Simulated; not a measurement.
C$_{3}$H$_{6}$OS: several calculations on one system

**1. Relaxation**

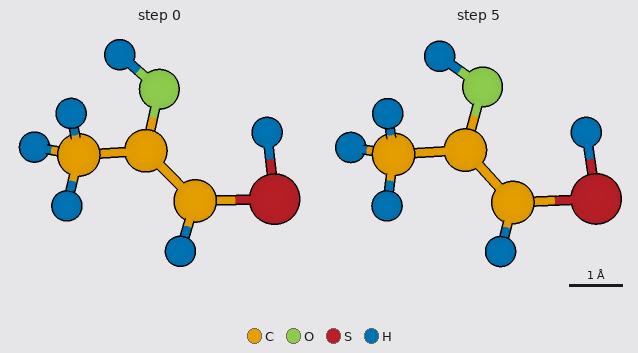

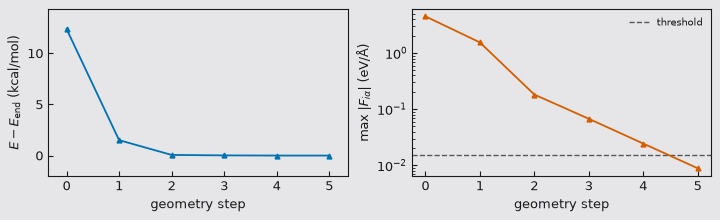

First and last geometry of a relaxation of C$_{3}$H$_{6}$OS, with the history of the run. The picture is a ball-and-stick view, seen at a tilt.

The run was meant to prepare an end point of a later path (torsion) calculation, from a guessed geometry; whether the relaxed structure still is that end point isn't judged here.

All numbers below come from an electronic-structure code, RKS PBE0/STO-3G.

The input:
```yaml
crystal:
  periodic: [false, false, false]
  atoms:
    - { symbol: C, position_ang: [-1.1584, 0.5135, 0.5933] }
    - { symbol: C, position_ang: [0.077, 0.0457, 0.0066] }
    - { symbol: O, position_ang: [1.1628, 0.8479, 0.1916] }
    - { symbol: C, position_ang: [0.2415, -1.1005, -0.6659] }
    - { symbol: S, position_ang: [1.6485, -1.7189, -1.3477] }
    - { symbol: H, position_ang: [-2.0432, -0.1055, 0.3861] }
    - { symbol: H, position_ang: [-1.0885, 0.6803, 1.6697] }
    - { symbol: H, position_ang: [-1.4171, 1.5481, 0.1383] }
    - { symbol: H, position_ang: [0.9322, 1.6527, 0.7501] }
    - { symbol: H, position_ang: [-0.7121, -1.7253, -0.7866] }
    - { symbol: H, position_ang: [2.4227, -0.6951, -0.9149] }
basis:
  gaussian: { orbitals: STO-3G }
hamiltonian:
  xc: pbe0
relax:
  f_tol: 0.015
  max_steps: 40
```

Launched with:
```bash
dft run input.yaml --threads 1 --pin off --max-ram 2048MiB --backend cpu --events-out ev --progress --plain --runs-dir out
```

**Read the history and describe the run.**

It converged. After 5 geometry steps the energy has fallen by 12.4 kcal/mol. The largest force component goes from 4.5 to 0.0089 eV/Å. The atom that moves furthest after the best rigid fit is O3 (0.10 Å). Largest moves by element: O 0.10 Å, C 0.08 Å, H 0.07 Å, S 0.05 Å. Some distances before and after: C1–C2 1.445 → 1.526 Å, C4–S5 1.681 → 1.761 Å, C1–H8 1.159 → 1.101 Å, C2–O3 1.363 → 1.419 Å. Bond angles that change, for instance: C2–O3–H9 111.3° → 103.2°, C2–C1–H6 115.4° → 110.1°, C2–C4–H10 114.7° → 119.6°.

Limits of the set-up: STO-3G is a minimal basis, so the numbers are rough.

**2. Relaxation**

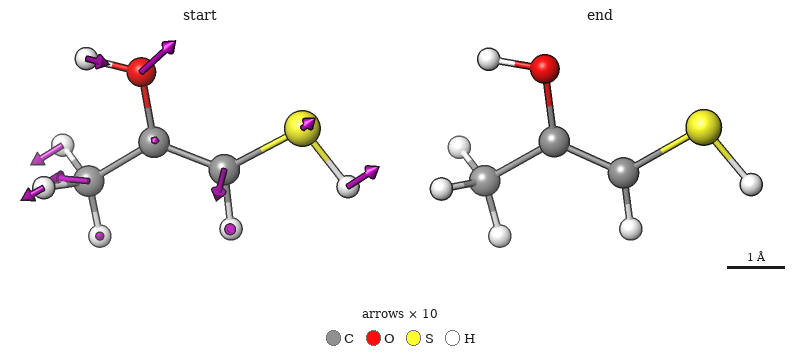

The structure of C3H6OS before (left) and after (right) a relaxation, at one scale. The purple arrows give the displacements, 10 times their true length.

The picture is a ball-and-stick view, seen at a tilt.

The run was meant to prepare an end point of a later path (torsion) calculation, from a guessed geometry; whether the relaxed structure still is that end point isn't judged here.

Theory: RKS PBE0/STO-3G.

The input:
```yaml
crystal:
  periodic: [false, false, false]
  atoms:
    - { symbol: C, position_ang: [-1.1584, 0.5135, 0.5933] }
    - { symbol: C, position_ang: [0.077, 0.0457, 0.0066] }
    - { symbol: O, position_ang: [1.1628, 0.8479, 0.1916] }
    - { symbol: C, position_ang: [0.2415, -1.1005, -0.6659] }
    - { symbol: S, position_ang: [1.6485, -1.7189, -1.3477] }
    - { symbol: H, position_ang: [-2.0432, -0.1055, 0.3861] }
    - { symbol: H, position_ang: [-1.0885, 0.6803, 1.6697] }
    - { symbol: H, position_ang: [-1.4171, 1.5481, 0.1383] }
    - { symbol: H, position_ang: [0.9322, 1.6527, 0.7501] }
    - { symbol: H, position_ang: [-0.7121, -1.7253, -0.7866] }
    - { symbol: H, position_ang: [1.03466, -2.81318, -1.85821] }
basis:
  gaussian: { orbitals: STO-3G }
hamiltonian:
  xc: pbe0
relax:
  f_tol: 0.015
  max_steps: 40
```

Command:
```bash
dft run input.yaml --threads 1 --pin off --max-ram 2048MiB --backend cpu --events-out ev --progress --plain --runs-dir out
```

Q: Summarise the run.

A: The energy falls by 55.0 kJ/mol in 5 geometry steps. The largest force component goes from 4.9 to 0.014 eV/Å. O3 moves most after the best rigid fit: 0.10 Å. Largest moves by element: O 0.10 Å, C 0.08 Å, H 0.08 Å, S 0.04 Å. Near-neighbour distances that change, for instance: C4–S5 1.681 → 1.768 Å, C1–C2 1.445 → 1.527 Å, C1–H8 1.159 → 1.101 Å, C4–H10 1.146 → 1.091 Å. Among the angles between lasting bonds that change: C2–O3–H9 111.3° → 103.0°, C2–C4–S5 128.4° → 123.0°, C2–C1–H6 115.4° → 110.3°. Cost: 17 s on 1 thread of Intel(R) Xeon(R) Platinum 8259CL CPU @ 2.50GHz (Skylake/Cascade Lake), with other jobs on the host, peak memory 0.14 GiB.

Limits of the set-up: STO-3G is a minimal basis, so the numbers are rough.

**3. Path**

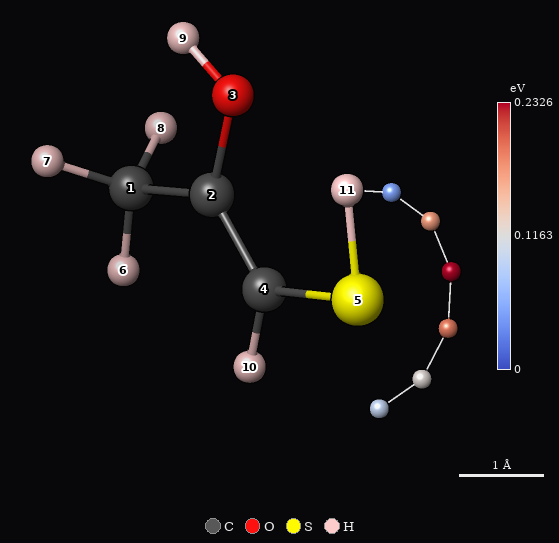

A search for the minimum-energy path of C$_{3}$H$_{6}$OS by the nudged elastic band. Images are numbered from 0 (start) to 6 (end). The start is drawn whole; smaller spheres mark the moving atoms (H) in the later images, joined by lines and coloured by the energy of the image relative to the start. The picture is a ball-and-stick view, seen from a free direction.

All numbers below come from RKS PBE0/STO-3G. Set-up: 5 movable images; climbing image; force threshold 0.05 eV/Å; iteration limit 60; starting path by image-dependent pair potential.

**What moves, how far, and at what cost in energy?**

The motion is a rotation about the C4–S5 bond by about 180°. No bond forms or breaks between the ends. Among the angles between lasting bonds that change up to the highest image: S5–C4–H10 115.7° → 118.8°. The highest point, image 3, lies 0.233 eV above the start and 0.136 eV above the end; the end is at +0.096 eV relative to the start. The band converged in 5 iterations, with a climbing image at the top. At the top, the vibrational analysis gives one imaginary mode (255i cm⁻¹), as a transition state must have.

Limits of the set-up: STO-3G is a minimal basis, so the numbers are rough.
